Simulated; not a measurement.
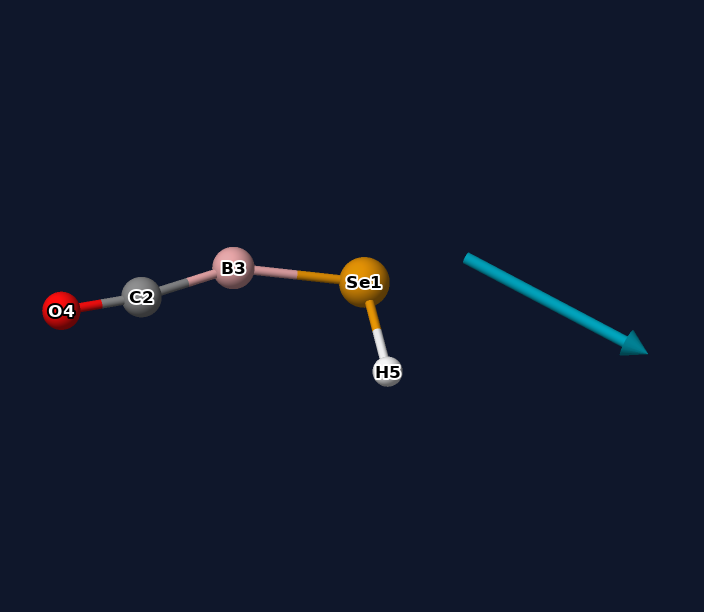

The arrow beside the molecule shows the direction of the dipole moment, from the negative to the positive end (its length means nothing). Computed geometry: PBE-D4/def2-SVP optimisation. No frequency run is at hand to confirm it as a minimum. Level of theory: RKS PBE-D4/def2-SVP.

> Estimate the dipole moment.

2.18 D; it points from the side of O4 to the side of H5 (the outermost atoms at the two ends).

The run behind this (5 atoms in its input) needed 47 s of wall time on 2 threads of Arm Neoverse V1. The host was shared with other jobs. The program was a development build.
